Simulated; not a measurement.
**Molecular dynamics, with input and output: SiH₂O₂ (part 2 of 3)**

The same run, continued: SiH₂O₂; RKS B3LYP/def2-SVP. It belongs to a series of runs on one base structure; here: dynamics from the highest image of the converged band.

Geometry of the input (Å):
```
O  -1.4042  -0.2318  -0.1649
Si 0.1720  -0.3415  0.2952
O  1.3404  0.6063  -0.1945
H  -1.6514  0.4705  -0.7905
H  1.5931  -0.5771  0.8132
```

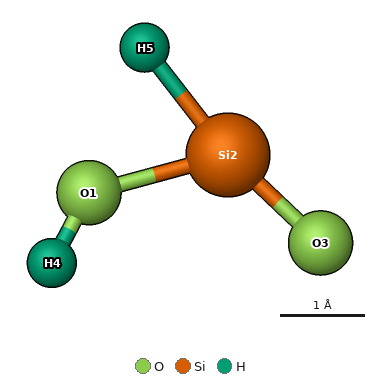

*The geometry at step 143 of the log (ball-and-stick view, seen on its broad side; atoms are numbered from 1 in the order of the input).*

What the program printed, continued
```
md step    88: t =    44.00 fs  T =  3376.1 K  F+E_penalty+E_count = -11998.78623956 eV  E_kin = 1.309182 eV  conserved = -11997.47705769 eV  (24 SCF iters)
md step    89: t =    44.50 fs  T =  3285.5 K  F+E_penalty+E_count = -11998.75124508 eV  E_kin = 1.274051 eV  conserved = -11997.47719411 eV  (24 SCF iters)
md step    90: t =    45.00 fs  T =  3165.4 K  F+E_penalty+E_count = -11998.70476353 eV  E_kin = 1.227497 eV  conserved = -11997.47726695 eV  (24 SCF iters)
md step    91: t =    45.50 fs  T =  3012.5 K  F+E_penalty+E_count = -11998.64544919 eV  E_kin = 1.168178 eV  conserved = -11997.47727073 eV  (24 SCF iters)
md step    92: t =    46.00 fs  T =  2825.8 K  F+E_penalty+E_count = -11998.57298372 eV  E_kin = 1.095787 eV  conserved = -11997.47719680 eV  (24 SCF iters)
md step    93: t =    46.50 fs  T =  2607.6 K  F+E_penalty+E_count = -11998.48821690 eV  E_kin = 1.011194 eV  conserved = -11997.47702277 eV  (24 SCF iters)
md step    94: t =    47.00 fs  T =  2364.2 K  F+E_penalty+E_count = -11998.39349417 eV  E_kin = 0.916771 eV  conserved = -11997.47672356 eV  (24 SCF iters)
md step    95: t =    47.50 fs  T =  2106.2 K  F+E_penalty+E_count = -11998.29304922 eV  E_kin = 0.816759 eV  conserved = -11997.47629016 eV  (24 SCF iters)
md step    96: t =    48.00 fs  T =  1850.0 K  F+E_penalty+E_count = -11998.19313393 eV  E_kin = 0.717375 eV  conserved = -11997.47575849 eV  (24 SCF iters)
md step    97: t =    48.50 fs  T =  1615.0 K  F+E_penalty+E_count = -11998.10147861 eV  E_kin = 0.626257 eV  conserved = -11997.47522181 eV  (24 SCF iters)
md step    98: t =    49.00 fs  T =  1421.1 K  F+E_penalty+E_count = -11998.02589927 eV  E_kin = 0.551087 eV  conserved = -11997.47481256 eV  (26 SCF iters)
md step    99: t =    49.50 fs  T =  1283.4 K  F+E_penalty+E_count = -11997.97233118 eV  E_kin = 0.497682 eV  conserved = -11997.47464903 eV  (24 SCF iters)
md step   100: t =    50.00 fs  T =  1207.6 K  F+E_penalty+E_count = -11997.94306008 eV  E_kin = 0.468282 eV  conserved = -11997.47477807 eV  (24 SCF iters)
md step   101: t =    50.50 fs  T =  1188.4 K  F+E_penalty+E_count = -11997.93600105 eV  E_kin = 0.460852 eV  conserved = -11997.47514898 eV  (25 SCF iters)
md step   102: t =    51.00 fs  T =  1211.5 K  F+E_penalty+E_count = -11997.94541612 eV  E_kin = 0.469779 eV  conserved = -11997.47563751 eV  (25 SCF iters)
md step   103: t =    51.50 fs  T =  1257.5 K  F+E_penalty+E_count = -11997.96374906 eV  E_kin = 0.487649 eV  conserved = -11997.47609982 eV  (25 SCF iters)
md step   104: t =    52.00 fs  T =  1308.4 K  F+E_penalty+E_count = -11997.98379046 eV  E_kin = 0.507366 eV  conserved = -11997.47642495 eV  (26 SCF iters)
md step   105: t =    52.50 fs  T =  1350.8 K  F+E_penalty+E_count = -11998.00038877 eV  E_kin = 0.523826 eV  conserved = -11997.47656290 eV  (25 SCF iters)
md step   106: t =    53.00 fs  T =  1379.0 K  F+E_penalty+E_count = -11998.01127201 eV  E_kin = 0.534750 eV  conserved = -11997.47652204 eV  (26 SCF iters)
md step   107: t =    53.50 fs  T =  1394.1 K  F+E_penalty+E_count = -11998.01697317 eV  E_kin = 0.540622 eV  conserved = -11997.47635101 eV  (24 SCF iters)
md step   108: t =    54.00 fs  T =  1402.9 K  F+E_penalty+E_count = -11998.02012999 eV  E_kin = 0.544019 eV  conserved = -11997.47611148 eV  (26 SCF iters)
md step   109: t =    54.50 fs  T =  1414.9 K  F+E_penalty+E_count = -11998.02453585 eV  E_kin = 0.548673 eV  conserved = -11997.47586244 eV  (26 SCF iters)
md step   110: t =    55.00 fs  T =  1440.5 K  F+E_penalty+E_count = -11998.03423102 eV  E_kin = 0.558585 eV  conserved = -11997.47564612 eV  (26 SCF iters)
md step   111: t =    55.50 fs  T =  1488.8 K  F+E_penalty+E_count = -11998.05282242 eV  E_kin = 0.577336 eV  conserved = -11997.47548649 eV  (27 SCF iters)
md step   112: t =    56.00 fs  T =  1567.1 K  F+E_penalty+E_count = -11998.08308177 eV  E_kin = 0.607690 eV  conserved = -11997.47539147 eV  (27 SCF iters)
md step   113: t =    56.50 fs  T =  1679.9 K  F+E_penalty+E_count = -11998.12680004 eV  E_kin = 0.651443 eV  conserved = -11997.47535679 eV  (27 SCF iters)
md step   114: t =    57.00 fs  T =  1829.6 K  F+E_penalty+E_count = -11998.18483706 eV  E_kin = 0.709466 eV  conserved = -11997.47537081 eV  (27 SCF iters)
md step   115: t =    57.50 fs  T =  2016.3 K  F+E_penalty+E_count = -11998.25728992 eV  E_kin = 0.781870 eV  conserved = -11997.47542022 eV  (27 SCF iters)
md step   116: t =    58.00 fs  T =  2238.9 K  F+E_penalty+E_count = -11998.34369694 eV  E_kin = 0.868203 eV  conserved = -11997.47549424 eV  (26 SCF iters)
md step   117: t =    58.50 fs  T =  2495.2 K  F+E_penalty+E_count = -11998.44319452 eV  E_kin = 0.967604 eV  conserved = -11997.47559046 eV  (26 SCF iters)
md step   118: t =    59.00 fs  T =  2782.1 K  F+E_penalty+E_count = -11998.55454430 eV  E_kin = 1.078827 eV  conserved = -11997.47571749 eV  (25 SCF iters)
md step   119: t =    59.50 fs  T =  3094.8 K  F+E_penalty+E_count = -11998.67598926 eV  E_kin = 1.200096 eV  conserved = -11997.47589300 eV  (26 SCF iters)
md step   120: t =    60.00 fs  T =  3426.8 K  F+E_penalty+E_count = -11998.80497578 eV  E_kin = 1.328841 eV  conserved = -11997.47613440 eV  (26 SCF iters)
md step   121: t =    60.50 fs  T =  3768.7 K  F+E_penalty+E_count = -11998.93789038 eV  E_kin = 1.461445 eV  conserved = -11997.47644544 eV  (24 SCF iters)
md step   122: t =    61.00 fs  T =  4108.5 K  F+E_penalty+E_count = -11999.07001718 eV  E_kin = 1.593211 eV  conserved = -11997.47680622 eV  (24 SCF iters)
md step   123: t =    61.50 fs  T =  4432.1 K  F+E_penalty+E_count = -11999.19585822 eV  E_kin = 1.718683 eV  conserved = -11997.47717499 eV  (24 SCF iters)
md step   124: t =    62.00 fs  T =  4725.1 K  F+E_penalty+E_count = -11999.30978695 eV  E_kin = 1.832286 eV  conserved = -11997.47750123 eV  (24 SCF iters)
md step   125: t =    62.50 fs  T =  4974.7 K  F+E_penalty+E_count = -11999.40682272 eV  E_kin = 1.929077 eV  conserved = -11997.47774561 eV  (24 SCF iters)
md step   126: t =    63.00 fs  T =  5171.4 K  F+E_penalty+E_count = -11999.48324247 eV  E_kin = 2.005352 eV  conserved = -11997.47789025 eV  (24 SCF iters)
md step   127: t =    63.50 fs  T =  5309.5 K  F+E_penalty+E_count = -11999.53685563 eV  E_kin = 2.058915 eV  conserved = -11997.47794082 eV  (24 SCF iters)
md step   128: t =    64.00 fs  T =  5387.1 K  F+E_penalty+E_count = -11999.56691698 eV  E_kin = 2.088998 eV  conserved = -11997.47791943 eV  (24 SCF iters)
md step   129: t =    64.50 fs  T =  5405.0 K  F+E_penalty+E_count = -11999.57378494 eV  E_kin = 2.095932 eV  conserved = -11997.47785336 eV  (24 SCF iters)
md step   130: t =    65.00 fs  T =  5365.7 K  F+E_penalty+E_count = -11999.55849203 eV  E_kin = 2.080728 eV  conserved = -11997.47776445 eV  (24 SCF iters)
md step   131: t =    65.50 fs  T =  5272.9 K  F+E_penalty+E_count = -11999.52238595 eV  E_kin = 2.044722 eV  conserved = -11997.47766390 eV  (24 SCF iters)
md step   132: t =    66.00 fs  T =  5130.2 K  F+E_penalty+E_count = -11999.46693706 eV  E_kin = 1.989388 eV  conserved = -11997.47754894 eV  (28 SCF iters)
md step   133: t =    66.50 fs  T =  4941.8 K  F+E_penalty+E_count = -11999.39374441 eV  E_kin = 1.916337 eV  conserved = -11997.47740754 eV  (28 SCF iters)
md step   134: t =    67.00 fs  T =  4712.6 K  F+E_penalty+E_count = -11999.30469215 eV  E_kin = 1.827466 eV  conserved = -11997.47722649 eV  (28 SCF iters)
md step   135: t =    67.50 fs  T =  4448.8 K  F+E_penalty+E_count = -11999.20216057 eV  E_kin = 1.725165 eV  conserved = -11997.47699566 eV  (28 SCF iters)
md step   136: t =    68.00 fs  T =  4158.2 K  F+E_penalty+E_count = -11999.08918915 eV  E_kin = 1.612471 eV  conserved = -11997.47671808 eV  (28 SCF iters)
md step   137: t =    68.50 fs  T =  3850.2 K  F+E_penalty+E_count = -11998.96946462 eV  E_kin = 1.493050 eV  conserved = -11997.47641491 eV  (28 SCF iters)
md step   138: t =    69.00 fs  T =  3535.4 K  F+E_penalty+E_count = -11998.84706079 eV  E_kin = 1.370941 eV  conserved = -11997.47612018 eV  (28 SCF iters)
md step   139: t =    69.50 fs  T =  3223.8 K  F+E_penalty+E_count = -11998.72598967 eV  E_kin = 1.250122 eV  conserved = -11997.47586804 eV  (29 SCF iters)
md step   140: t =    70.00 fs  T =  2924.5 K  F+E_penalty+E_count = -11998.60974320 eV  E_kin = 1.134065 eV  conserved = -11997.47567800 eV  (25 SCF iters)
md step   141: t =    70.50 fs  T =  2644.5 K  F+E_penalty+E_count = -11998.50102643 eV  E_kin = 1.025478 eV  conserved = -11997.47554824 eV  (28 SCF iters)
md step   142: t =    71.00 fs  T =  2388.8 K  F+E_penalty+E_count = -11998.40177945 eV  E_kin = 0.926319 eV  conserved = -11997.47546051 eV  (28 SCF iters)
md step   143: t =    71.50 fs  T =  2161.1 K  F+E_penalty+E_count = -11998.31341631 eV  E_kin = 0.838023 eV  conserved = -11997.47539342 eV  (27 SCF iters)
md step   144: t =    72.00 fs  T =  1964.4 K  F+E_penalty+E_count = -11998.23709841 eV  E_kin = 0.761765 eV  conserved = -11997.47533339 eV  (27 SCF iters)
md step   145: t =    72.50 fs  T =  1801.6 K  F+E_penalty+E_count = -11998.17388721 eV  E_kin = 0.698608 eV  conserved = -11997.47527910 eV  (27 SCF iters)
md step   146: t =    73.00 fs  T =  1674.9 K  F+E_penalty+E_count = -11998.12472567 eV  E_kin = 0.649488 eV  conserved = -11997.47523726 eV  (27 SCF iters)
md step   147: t =    73.50 fs  T =  1586.2 K  F+E_penalty+E_count = -11998.09030238 eV  E_kin = 0.615086 eV  conserved = -11997.47521664 eV  (28 SCF iters)
md step   148: t =    74.00 fs  T =  1536.1 K  F+E_penalty+E_count = -11998.07089295 eV  E_kin = 0.595670 eV  conserved = -11997.47522253 eV  (28 SCF iters)
md step   149: t =    74.50 fs  T =  1524.1 K  F+E_penalty+E_count = -11998.06626815 eV  E_kin = 0.591016 eV  conserved = -11997.47525252 eV  (29 SCF iters)
md step   150: t =    75.00 fs  T =  1548.4 K  F+E_penalty+E_count = -11998.07573253 eV  E_kin = 0.600438 eV  conserved = -11997.47529485 eV  (28 SCF iters)
md step   151: t =    75.50 fs  T =  1606.6 K  F+E_penalty+E_count = -11998.09832112 eV  E_kin = 0.622992 eV  conserved = -11997.47532957 eV  (28 SCF iters)
md step   152: t =    76.00 fs  T =  1696.3 K  F+E_penalty+E_count = -11998.13313785 eV  E_kin = 0.657806 eV  conserved = -11997.47533195 eV  (28 SCF iters)
md step   153: t =    76.50 fs  T =  1816.7 K  F+E_penalty+E_count = -11998.17976101 eV  E_kin = 0.704477 eV  conserved = -11997.47528370 eV  (29 SCF iters)
md step   154: t =    77.00 fs  T =  1968.5 K  F+E_penalty+E_count = -11998.23854728 eV  E_kin = 0.763357 eV  conserved = -11997.47518979 eV  (30 SCF iters)
md step   155: t =    77.50 fs  T =  2154.6 K  F+E_penalty+E_count = -11998.31059040 eV  E_kin = 0.835501 eV  conserved = -11997.47508941 eV  (27 SCF iters)
md step   156: t =    78.00 fs  T =  2377.9 K  F+E_penalty+E_count = -11998.39714375 eV  E_kin = 0.922086 eV  conserved = -11997.47505751 eV  (28 SCF iters)
md step   157: t =    78.50 fs  T =  2639.0 K  F+E_penalty+E_count = -11998.49853050 eV  E_kin = 1.023353 eV  conserved = -11997.47517737 eV  (28 SCF iters)
md step   158: t =    79.00 fs  T =  2933.2 K  F+E_penalty+E_count = -11998.61294791 eV  E_kin = 1.137450 eV  conserved = -11997.47549788 eV  (25 SCF iters)
md step   159: t =    79.50 fs  T =  3248.7 K  F+E_penalty+E_count = -11998.73578738 eV  E_kin = 1.259785 eV  conserved = -11997.47600239 eV  (28 SCF iters)
md step   160: t =    80.00 fs  T =  3567.2 K  F+E_penalty+E_count = -11998.85991435 eV  E_kin = 1.383305 eV  conserved = -11997.47660983 eV  (28 SCF iters)
md step   161: t =    80.50 fs  T =  3867.3 K  F+E_penalty+E_count = -11998.97687544 eV  E_kin = 1.499669 eV  conserved = -11997.47720603 eV  (28 SCF iters)
md step   162: t =    81.00 fs  T =  4128.3 K  F+E_penalty+E_count = -11999.07854916 eV  E_kin = 1.600860 eV  conserved = -11997.47768881 eV  (24 SCF iters)
md step   163: t =    81.50 fs  T =  4333.8 K  F+E_penalty+E_count = -11999.15857825 eV  E_kin = 1.680575 eV  conserved = -11997.47800316 eV  (24 SCF iters)
md step   164: t =    82.00 fs  T =  4474.2 K  F+E_penalty+E_count = -11999.21312828 eV  E_kin = 1.734990 eV  conserved = -11997.47813788 eV  (24 SCF iters)
md step   165: t =    82.50 fs  T =  4546.0 K  F+E_penalty+E_count = -11999.24095103 eV  E_kin = 1.762830 eV  conserved = -11997.47812116 eV  (24 SCF iters)
md step   166: t =    83.00 fs  T =  4551.3 K  F+E_penalty+E_count = -11999.24291437 eV  E_kin = 1.764918 eV  conserved = -11997.47799587 eV  (24 SCF iters)
md step   167: t =    83.50 fs  T =  4496.2 K  F+E_penalty+E_count = -11999.22132488 eV  E_kin = 1.743521 eV  conserved = -11997.47780408 eV  (24 SCF iters)
md step   168: t =    84.00 fs  T =  4388.4 K  F+E_penalty+E_count = -11999.17931441 eV  E_kin = 1.701741 eV  conserved = -11997.47757305 eV  (24 SCF iters)
md step   169: t =    84.50 fs  T =  4237.4 K  F+E_penalty+E_count = -11999.12047473 eV  E_kin = 1.643163 eV  conserved = -11997.47731148 eV  (24 SCF iters)
md step   170: t =    85.00 fs  T =  4053.2 K  F+E_penalty+E_count = -11999.04876390 eV  E_kin = 1.571743 eV  conserved = -11997.47702119 eV  (25 SCF iters)
md step   171: t =    85.50 fs  T =  3847.0 K  F+E_penalty+E_count = -11998.96851954 eV  E_kin = 1.491809 eV  conserved = -11997.47671079 eV  (26 SCF iters)
md step   172: t =    86.00 fs  T =  3630.8 K  F+E_penalty+E_count = -11998.88435401 eV  E_kin = 1.407947 eV  conserved = -11997.47640729 eV  (26 SCF iters)
md step   173: t =    86.50 fs  T =  3415.9 K  F+E_penalty+E_count = -11998.80076720 eV  E_kin = 1.324616 eV  conserved = -11997.47615121 eV  (26 SCF iters)
md step   174: t =    87.00 fs  T =  3212.1 K  F+E_penalty+E_count = -11998.72154661 eV  E_kin = 1.245569 eV  conserved = -11997.47597785 eV  (26 SCF iters)
md step   175: t =    87.50 fs  T =  3025.8 K  F+E_penalty+E_count = -11998.64925636 eV  E_kin = 1.173363 eV  conserved = -11997.47589299 eV  (26 SCF iters)
md step   176: t =    88.00 fs  T =  2860.6 K  F+E_penalty+E_count = -11998.58515070 eV  E_kin = 1.109281 eV  conserved = -11997.47586990 eV  (26 SCF iters)
md step   177: t =    88.50 fs  T =  2717.3 K  F+E_penalty+E_count = -11998.52956763 eV  E_kin = 1.053700 eV  conserved = -11997.47586810 eV  (26 SCF iters)
md step   178: t =    89.00 fs  T =  2596.0 K  F+E_penalty+E_count = -11998.48252830 eV  E_kin = 1.006669 eV  conserved = -11997.47585937 eV  (26 SCF iters)
md step   179: t =    89.50 fs  T =  2497.1 K  F+E_penalty+E_count = -11998.44415296 eV  E_kin = 0.968310 eV  conserved = -11997.47584286 eV  (25 SCF iters)
md step   180: t =    90.00 fs  T =  2421.0 K  F+E_penalty+E_count = -11998.41466668 eV  E_kin = 0.938824 eV  conserved = -11997.47584228 eV  (26 SCF iters)
md step   181: t =    90.50 fs  T =  2367.7 K  F+E_penalty+E_count = -11998.39403033 eV  E_kin = 0.918138 eV  conserved = -11997.47589263 eV  (25 SCF iters)
md step   182: t =    91.00 fs  T =  2334.8 K  F+E_penalty+E_count = -11998.38139678 eV  E_kin = 0.905370 eV  conserved = -11997.47602674 eV  (25 SCF iters)
md step   183: t =    91.50 fs  T =  2316.6 K  F+E_penalty+E_count = -11998.37461093 eV  E_kin = 0.898347 eV  conserved = -11997.47626418 eV  (24 SCF iters)
md step   184: t =    92.00 fs  T =  2303.7 K  F+E_penalty+E_count = -11998.36992699 eV  E_kin = 0.893322 eV  conserved = -11997.47660540 eV  (24 SCF iters)
md step   185: t =    92.50 fs  T =  2282.3 K  F+E_penalty+E_count = -11998.36205934 eV  E_kin = 0.885035 eV  conserved = -11997.47702415 eV  (25 SCF iters)
md step   186: t =    93.00 fs  T =  2236.4 K  F+E_penalty+E_count = -11998.34467331 eV  E_kin = 0.867214 eV  conserved = -11997.47745911 eV  (25 SCF iters)
md step   187: t =    93.50 fs  T =  2149.7 K  F+E_penalty+E_count = -11998.31142440 eV  E_kin = 0.833617 eV  conserved = -11997.47780788 eV  (26 SCF iters)
md step   188: t =    94.00 fs  T =  2010.6 K  F+E_penalty+E_count = -11998.25760767 eV  E_kin = 0.779679 eV  conserved = -11997.47792824 eV  (25 SCF iters)
md step   189: t =    94.50 fs  T =  1817.2 K  F+E_penalty+E_count = -11998.18233073 eV  E_kin = 0.704664 eV  conserved = -11997.47766663 eV  (25 SCF iters)
md step   190: t =    95.00 fs  T =  1582.9 K  F+E_penalty+E_count = -11998.09075121 eV  E_kin = 0.613829 eV  conserved = -11997.47692246 eV  (25 SCF iters)
md step   191: t =    95.50 fs  T =  1339.9 K  F+E_penalty+E_count = -11997.99535538 eV  E_kin = 0.519603 eV  conserved = -11997.47575240 eV  (25 SCF iters)
md step   192: t =    96.00 fs  T =  1135.6 K  F+E_penalty+E_count = -11997.91480757 eV  E_kin = 0.440360 eV  conserved = -11997.47444716 eV  (25 SCF iters)
md step   193: t =    96.50 fs  T =  1020.9 K  F+E_penalty+E_count = -11997.86937525 eV  E_kin = 0.395893 eV  conserved = -11997.47348241 eV  (25 SCF iters)
md step   194: t =    97.00 fs  T =  1032.9 K  F+E_penalty+E_count = -11997.87381482 eV  E_kin = 0.400524 eV  conserved = -11997.47329072 eV  (25 SCF iters)
md step   195: t =    97.50 fs  T =  1178.8 K  F+E_penalty+E_count = -11997.93108472 eV  E_kin = 0.457105 eV  conserved = -11997.47397979 eV  (24 SCF iters)
md step   196: t =    98.00 fs  T =  1432.7 K  F+E_penalty+E_count = -11998.03083512 eV  E_kin = 0.555586 eV  conserved = -11997.47524865 eV  (25 SCF iters)
md step   197: t =    98.50 fs  T =  1746.4 K  F+E_penalty+E_count = -11998.15380282 eV  E_kin = 0.677212 eV  conserved = -11997.47659102 eV  (25 SCF iters)
md step   198: t =    99.00 fs  T =  2067.3 K  F+E_penalty+E_count = -11998.27924797 eV  E_kin = 0.801653 eV  conserved = -11997.47759539 eV  (24 SCF iters)
```

Timing: the B3LYP/def2-SVP dynamics run behind this (5 atoms in its input) took 3.1 min (wall time) on one thread of Arm Neoverse V2, with a peak memory of 0.098 GiB. The command was `dft run input.yaml --threads 1 --pin off --max-ram 2048MiB --backend cpu --events-out ev --progress --plain --runs-dir out`. The host was shared, so the time is rough. The program was a development build.
